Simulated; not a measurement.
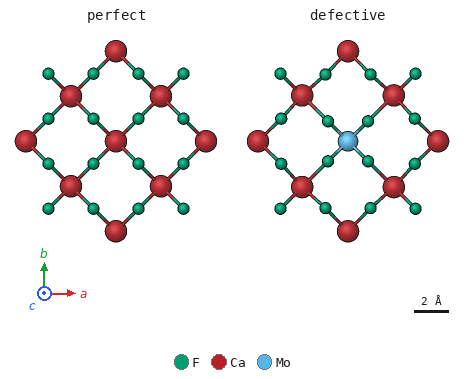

Left: perfect CaF2. Right: the same region with one point defect, after relaxing the atoms in a supercell of 96 sites. The picture is a ball-and-stick view of the atoms within 6.0 Å of one point, in a slice 5.0 Å thick across the line of sight, seen along the c axis.

The calculation used an electronic-structure code, DFT, PBEsol, PAW, plane waves. Settings: plane-wave cutoff 420 eV; k-point mesh 1 × 1 × 1; mesh shifted by (0.25, 0.25, 0.25); collinear spin. Fermi-Dirac smearing of 0.01 eV. A uniform background neutralises the charged cell. The axes drawn are those of the host's conventional cell.

Which defect is it?

Answer. A calcium atom is replaced by molybdenum.

The charge state of the cell is +2.

How does the lattice respond?

Answer. In the host the Ca atom has 8 F at 2.35 Å; the Mo atom ends with 8 F at 2.08 to 2.09 Å. Of the host's atoms, a fluorine atom moves furthest from its site, by 0.26 Å. The cell's net moment is 2.00 μB.

Limits of the set-up: the cell is charged, on a uniform background, and energies carry no finite-size correction.

Timing: the PBEsol relaxation behind this (96 atoms in its input) needed 6.1 s on one NVIDIA GB200 GPU, with 8 threads of Arm Neoverse V2. Launch command: `dft run in.yaml --threads 8 --pin off --max-ram 118750MiB --runs-dir r --events-out ev --progress --plain --backend cuda --devices 0, --max-vram 170GiB`. The machine was shared, and the program was a development build.
